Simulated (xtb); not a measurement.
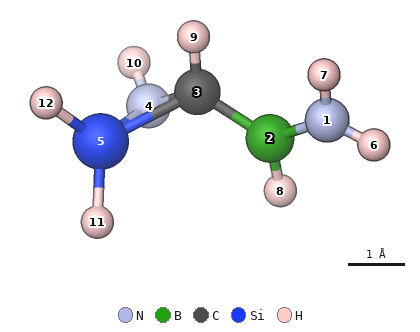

**Figure 1.** The structure (ball-and-stick view, seen at a tilt; atoms are numbered from 1 in the order of the input).

## CH7BN2Si: property calculation

- system: CH7BN2Si
- method: GFN2-xTB, ALPB solvent thf (xtb 6.7.1)

Input file (mol.sdf):
```

     RDKit          3D

 12 12  0  0  0  0  0  0  0  0999 V2000
   -1.9185   -0.7999    0.9643 N   0  0  0  0  0  0  0  0  0  0  0  0
   -0.6065   -0.9351    0.3792 B   0  0  0  0  0  0  0  0  0  0  0  0
    0.3244    0.3024    0.3236 C   0  0  1  0  0  0  0  0  0  0  0  0
    1.7324    0.0021   -0.0620 N   0  0  0  0  0  0  0  0  0  0  0  0
    1.0489    0.9076   -1.3995 Si  0  0  0  0  0  4  0  0  0  0  0  0
   -2.5197   -1.5287    1.0678 H   0  0  0  0  0  0  0  0  0  0  0  0
   -2.1855    0.0230    1.4364 H   0  0  0  0  0  0  0  0  0  0  0  0
   -0.3804   -1.9457   -0.1016 H   0  0  0  0  0  0  0  0  0  0  0  0
    0.1764    1.1769    0.9539 H   0  0  0  0  0  0  0  0  0  0  0  0
    2.4885    0.2757    0.5643 H   0  0  0  0  0  0  0  0  0  0  0  0
    0.8473    0.0890   -2.5814 H   0  0  0  0  0  0  0  0  0  0  0  0
    1.1169    2.3357   -1.5979 H   0  0  0  0  0  0  0  0  0  0  0  0
  2  1  1  0
  3  2  1  0
  4  3  1  0
  5  4  1  0
  5  3  1  0
  6  1  1  0
  7  1  1  0
  8  2  1  0
  3  9  1  1
 10  4  1  0
 11  5  1  0
 12  5  1  0
M  END
$$$$
```

File detailed.inp:
```
$chrg 0
$spin 0
$end
```

Run on 1 thread of Intel Xeon (Granite Rapids), 16 GiB of memory available, shared host.

Run as:
```bash
xtb mol.sdf --gfn 2 --vfukui --input detailed.inp --alpb thf --pop --wbo > xtb.out
```

Log:
```
* xtb version 6.7.1
   ID    Z sym.   atoms
    1    7 N      1, 4
    2    5 B      2
    3    6 C      3
    4   14 Si     5
    5    1 H      6-12

           -------------------------------------------------
          |                Calculation Setup                |
           -------------------------------------------------

          program call               : xtb mol.sdf --gfn 2 --vfukui --input detailed.inp --alpb thf --pop --wbo
          coordinate file            : mol.sdf
          omp threads                :                     1

           -------------------------------------------------
          |                 G F N 2 - x T B                 |
           -------------------------------------------------

      * Hamiltonian:
        H0-scaling (s, p, d)           1.850000    2.230000    2.230000
        zeta-weighting                 0.500000
      * Dispersion:
        s8                             2.700000
        a1                             0.520000
        a2                             5.000000
        s9                             5.000000
      * Repulsion:
        kExp                           1.500000    1.000000
        rExp                           1.000000
      * Coulomb:
        alpha                          2.000000
        third order                    shell-resolved
        anisotropic                    true
        a3                             3.000000
        a5                             4.000000
        cn-shift                       1.200000
        cn-exp                         4.000000
        max-rad                        5.000000

      * Solvation model:               ALPB
        Solvent                        thf
        Parameter file                 internal GFN2-xTB/ALPB
        Dielectric constant                7.6000E+00
        Reference state                gsolv [1 M gas/solution]
        Free energy shift                  5.3248E-03 Eh       3.3414E+00 kcal/mol
        Temperature                        2.9815E+02 K
        Density                            8.8300E-01 kg/L
        Solvent mass                       7.2106E+01 g/mol
        Interaction kernel             P16
        Born radius scaling (c1)           1.7311E+00
        Born radii integrator          GBOBC
        Born offset                        0.0000E+00 a0       0.0000E+00 AA
        H-bond correction              true
        Ion screening                  false
        Surface tension                    1.0000E-05 Eh       1.5569E+01 dyn/cm
        Grid points                               230 per atom

          ...................................................
          :                      SETUP                      :
          :.................................................:
          :  # basis functions                  33          :
          :  # atomic orbitals                  32          :
          :  # shells                           18          :
          :  # electrons                        28          :
          :  max. iterations                   250          :
          :  Hamiltonian                  GFN2-xTB          :
          :  restarted?                      false          :
          :  GBSA solvation                   true          :
          :  PC potential                    false          :
          :  electronic temp.          300.0000000     K    :
          :  accuracy                    1.0000000          :
          :  -> integral cutoff          0.2500000E+02      :
          :  -> integral neglect         0.1000000E-07      :
          :  -> SCF convergence          0.1000000E-05 Eh   :
          :  -> wf. convergence          0.1000000E-03 e    :
          :  Broyden damping             0.4000000          :
          :  net charge                          0          :
          :  unpaired electrons                  0          :
          ...................................................

 iter      E             dE          RMSdq      gap      omega  full diag
   1    -14.5327784 -0.145328E+02  0.809E+00    3.80       0.0  T
   2    -14.6308547 -0.980763E-01  0.460E+00    2.80       1.0  T
   3    -14.6366409 -0.578619E-02  0.380E+00    3.73       1.0  T
   4    -14.6824278 -0.457869E-01  0.100E+00    3.24       1.0  T
   5    -14.6818252  0.602541E-03  0.745E-01    3.35       1.0  T
   6    -14.6837403 -0.191511E-02  0.282E-01    3.27       1.0  T
   7    -14.6838037 -0.633713E-04  0.142E-01    3.25       1.0  T
   8    -14.6838004  0.330143E-05  0.595E-02    3.26       1.0  T
   9    -14.6838046 -0.420423E-05  0.277E-02    3.26       1.0  T
  10    -14.6838098 -0.518291E-05  0.164E-02    3.25       1.8  T
  11    -14.6838124 -0.261908E-05  0.535E-03    3.25       5.4  T
  12    -14.6838127 -0.232464E-06  0.103E-03    3.25      28.1  T
  13    -14.6838127 -0.296625E-08  0.353E-04    3.25      81.7  T
  14    -14.6838127 -0.422636E-09  0.607E-05    3.25     475.7  T

   *** convergence criteria satisfied after 14 iterations ***

         #    Occupation            Energy/Eh            Energy/eV
      -------------------------------------------------------------
         1        2.0000           -0.7233095             -19.6823
       ...           ...                  ...                  ...
         8        2.0000           -0.4422257             -12.0336
         9        2.0000           -0.4362154             -11.8700
        10        2.0000           -0.4162067             -11.3256
        11        2.0000           -0.4047898             -11.0149
        12        2.0000           -0.3918827             -10.6637
        13        2.0000           -0.3660546              -9.9609
        14        2.0000           -0.3297141              -8.9720 (HOMO)
        15                         -0.2101663              -5.7189 (LUMO)
        16                         -0.1615347              -4.3956
        17                         -0.1547454              -4.2108
        18                         -0.1113030              -3.0287
        19                         -0.1028773              -2.7994
       ...                                ...                  ...
        32                          0.7666391              20.8613
      -------------------------------------------------------------
                  HL-Gap            0.1195478 Eh            3.2531 eV
             Fermi-level           -0.2699402 Eh           -7.3454 eV

 SCC (total)                   0 d,  0 h,  0 min,  0.005 sec
 SCC setup                      ...        0 min,  0.000 sec (  5.150%)
 Dispersion                     ...        0 min,  0.000 sec (  0.966%)
 classical contributions        ...        0 min,  0.000 sec (  0.251%)
 integral evaluation            ...        0 min,  0.001 sec ( 12.493%)
 iterations                     ...        0 min,  0.003 sec ( 52.033%)
 molecular gradient             ...        0 min,  0.002 sec ( 27.699%)
 printout                       ...        0 min,  0.000 sec (  1.254%)

         :::::::::::::::::::::::::::::::::::::::::::::::::::::
         ::                     SUMMARY                     ::
         :::::::::::::::::::::::::::::::::::::::::::::::::::::
         :: total energy             -14.501487995810 Eh    ::
         :: total w/o Gsasa/hb       -14.491926504884 Eh    ::
         :: gradient norm              0.121000285965 Eh/a0 ::
         :: HOMO-LUMO gap              3.253061105692 eV    ::
         ::.................................................::
         :: SCC energy               -14.683803773672 Eh    ::
         :: -> isotropic ES            0.058535392363 Eh    ::
         :: -> anisotropic ES          0.008533731782 Eh    ::
         :: -> anisotropic XC          0.006677263315 Eh    ::
         :: -> dispersion             -0.006808756727 Eh    ::
         :: -> Gsolv                  -0.010797368409 Eh    ::
         ::    -> Gelec               -0.001235877483 Eh    ::
         ::    -> Gsasa               -0.010344844040 Eh    ::
         ::    -> Ghb                 -0.004541462330 Eh    ::
         ::    -> Gshift               0.005324815444 Eh    ::
         :: repulsion energy           0.182315777862 Eh    ::
         :: add. restraining           0.000000000000 Eh    ::
         :: total charge               0.000000000000 e     ::
         :::::::::::::::::::::::::::::::::::::::::::::::::::::

Fukui index Calculation

Run single point for reduced species

 iter      E             dE          RMSdq      gap      omega  full diag
   1    -14.8034010 -0.148034E+02  0.492E+00    1.32       0.0  T
   2    -14.8329669 -0.295659E-01  0.341E+00    1.09       1.0  T
   3    -14.8150792  0.178877E-01  0.378E+00    1.44       1.0  T
   4    -14.8488168 -0.337377E-01  0.140E+00    1.34       1.0  T
   5    -14.8480678  0.749004E-03  0.877E-01    1.44       1.0  T
   6    -14.8524590 -0.439114E-02  0.257E-01    1.31       1.0  T
   7    -14.8525089 -0.498941E-04  0.226E-01    1.31       1.0  T
   8    -14.8526027 -0.938085E-04  0.705E-02    1.30       1.0  T
   9    -14.8526069 -0.417201E-05  0.445E-02    1.31       1.0  T
  10    -14.8526124 -0.553648E-05  0.131E-02    1.31       2.2  T
  11    -14.8526128 -0.406207E-06  0.399E-03    1.31       7.2  T
  12    -14.8526128 -0.292940E-07  0.131E-03    1.31      22.1  T
  13    -14.8526128 -0.411310E-08  0.267E-04    1.31     108.0  T
  14    -14.8526128 -0.548876E-10  0.176E-04    1.31     164.3  T
     SCC iter.                  ...        0 min,  0.002 sec
     gradient                   ...        0 min,  0.001 sec

Run single point for oxidized species

 iter      E             dE          RMSdq      gap      omega  full diag
   1    -14.2605106 -0.142605E+02  0.326E+00    3.25       0.0  T
   2    -14.2831911 -0.226804E-01  0.264E+00    3.40       1.0  T
   3    -14.2961046 -0.129135E-01  0.225E+00    3.48       1.0  T
   4    -14.3041510 -0.804643E-02  0.131E+00    3.61       1.0  T
   5    -14.3018348  0.231618E-02  0.651E-01    3.60       1.0  T
   6    -14.3049970 -0.316223E-02  0.232E-01    3.64       1.0  T
   7    -14.3049957  0.135284E-05  0.155E-01    3.62       1.0  T
   8    -14.3051540 -0.158307E-03  0.586E-02    3.63       1.0  T
   9    -14.3051822 -0.281802E-04  0.155E-02    3.63       1.9  T
  10    -14.3051821  0.341689E-07  0.794E-03    3.63       3.6  T
  11    -14.3051824 -0.262032E-06  0.259E-03    3.63      11.1  T
  12    -14.3051824  0.137559E-07  0.180E-03    3.63      16.0  T
  13    -14.3051824 -0.147771E-07  0.349E-04    3.63      82.7  T
  14    -14.3051824 -0.667626E-10  0.102E-04    3.63     282.8  T
     SCC iter.                  ...        0 min,  0.002 sec
     gradient                   ...        0 min,  0.001 sec

Fukui functions:
     #        f(+)     f(-)     f(0)
     1N       0.039    0.065    0.052
     2B       0.027   -0.005    0.011
     3C      -0.009    0.055    0.023
     4N       0.076    0.102    0.089
     5Si      0.191    0.103    0.147
     6H       0.046    0.055    0.050
     7H       0.048    0.055    0.051
     8H       0.102    0.095    0.098
     9H       0.116    0.119    0.118
    10H       0.109    0.108    0.109
    11H       0.135    0.130    0.133
    12H       0.120    0.119    0.120
           -------------------------------------------------
          |                Property Printout                |
           -------------------------------------------------

    * Orbital Energies and Occupations

         #    Occupation            Energy/Eh            Energy/eV
      -------------------------------------------------------------
         1        2.0000           -0.7233095             -19.6823
         2        2.0000           -0.5777840             -15.7223
         3        2.0000           -0.5599849             -15.2380
         4        2.0000           -0.5365129             -14.5993
         5        2.0000           -0.5038414             -13.7102
         6        2.0000           -0.4922616             -13.3951
         7        2.0000           -0.4876499             -13.2696
         8        2.0000           -0.4422257             -12.0336
         9        2.0000           -0.4362154             -11.8700
        10        2.0000           -0.4162067             -11.3256
        11        2.0000           -0.4047898             -11.0149
        12        2.0000           -0.3918827             -10.6637
        13        2.0000           -0.3660546              -9.9609
        14        2.0000           -0.3297141              -8.9720 (HOMO)
        15                         -0.2101663              -5.7189 (LUMO)
        16                         -0.1615347              -4.3956
        17                         -0.1547454              -4.2108
        18                         -0.1113030              -3.0287
        19                         -0.1028773              -2.7994
        20                         -0.0734807              -1.9995
        21                          0.0337615               0.9187
        22                          0.1213439               3.3019
        23                          0.1453510               3.9552
        24                          0.1915369               5.2120
        25                          0.2613545               7.1118
       ...                                ...                  ...
        32                          0.7666391              20.8613
      -------------------------------------------------------------
                  HL-Gap            0.1195478 Eh            3.2531 eV
             Fermi-level           -0.2699402 Eh           -7.3454 eV

     #   Z          covCN         q      C6AA      α(0)
     1   7 N        2.562    -0.398    30.327     8.179
     2   5 B        2.691     0.234    17.983     7.120
     3   6 C        3.593    -0.124    23.588     7.034
     4   7 N        2.584    -0.347    28.963     7.993
     5  14 Si       3.527     0.447   100.982    19.392
     6   1 H        0.862     0.189     1.164     1.690
     7   1 H        0.861     0.172     1.259     1.757
     8   1 H        0.947    -0.137     7.039     4.148
     9   1 H        0.925    -0.027     3.567     2.954
    10   1 H        0.860     0.152     1.391     1.847
    11   1 H        0.921    -0.088     5.153     3.550
    12   1 H        0.923    -0.073     4.703     3.391

 Mol. C6AA /au·bohr⁶  :       1772.655964
 Mol. C8AA /au·bohr⁸  :      52931.045849
 Mol. α(0) /au        :         69.054779

Wiberg/Mayer (AO) data.
largest (>0.10) Wiberg bond orders for each atom

 ---------------------------------------------------------------------------
     #   Z sym  total        # sym  WBO       # sym  WBO       # sym  WBO
 ---------------------------------------------------------------------------
     1   7 N    3.307 --     2 B    1.335     7 H    0.959     6 H    0.954
     2   5 B    3.476 --     1 N    1.335     3 C    1.092     8 H    0.962
     3   6 C    3.891 --     2 B    1.092     9 H    0.983     4 N    0.966
                             5 Si   0.774
     4   7 N    3.194 --     5 Si   1.161     3 C    0.966    10 H    0.953
     5  14 Si   3.760 --     4 N    1.161    11 H    0.863    12 H    0.863
                             3 C    0.774
     6   1 H    0.964 --     1 N    0.954
     7   1 H    0.970 --     1 N    0.959
     8   1 H    0.981 --     2 B    0.962
     9   1 H    0.999 --     3 C    0.983
    10   1 H    0.977 --     4 N    0.953
    11   1 H    0.992 --     5 Si   0.863
    12   1 H    0.995 --     5 Si   0.863
 ---------------------------------------------------------------------------

Topologies differ in bond orders
Writing corrected topology to xtbtopo.sdf

molecular dipole:
                 x           y           z       tot (Debye)
 q only:       -0.257       0.530      -0.139
   full:       -0.303       0.838       0.109       2.281
molecular quadrupole (traceless):
                xx          xy          yy          xz          yz          zz
 q only:        2.743       2.432      -2.823      -2.543      -2.144       0.080
  q+dip:        1.639       4.191      -1.592      -2.162      -1.215      -0.047
   full:        2.417       4.371      -3.463      -2.569      -1.839       1.045

           -------------------------------------------------
          | TOTAL ENERGY              -14.501487995810 Eh   |
          | GRADIENT NORM               0.121000285965 Eh/α |
          | HOMO-LUMO GAP               3.253061105692 eV   |
           -------------------------------------------------

------------------------------------------------------------------------
------------------------------------------------------------------------
 total:
 *  cpu-time:     0 d,  0 h,  0 min,  0.022 sec
 * ratio c/w:     1.000 speedup
 SCF:
 *  cpu-time:     0 d,  0 h,  0 min,  0.006 sec
 * ratio c/w:     1.000 speedup
```

Standard error:
```
normal termination of xtb
```

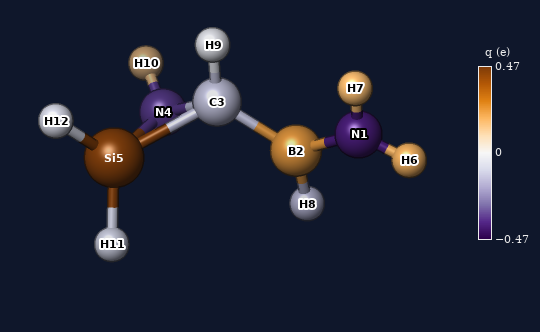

**Figure 2.** Mulliken charges, as the colour of each atom (ball-and-stick view, seen at a tilt; atoms are numbered from 1 in the order of the input). By element: N −0.40 to −0.35, B +0.23, C −0.12, Si +0.45 and H −0.14 to +0.19 e.

Key numbers:

```csv
quantity,value
outcome,converged
electrons treated,28
total energy,−14.501488 hartree
dispersion energy,−0.006809 hartree
solvation energy,−0.010797 hartree
basis functions,33
HOMO,−8.97 eV
LUMO,−5.72 eV
dipole moment,2.28 D
peak memory,0.067 GiB
```
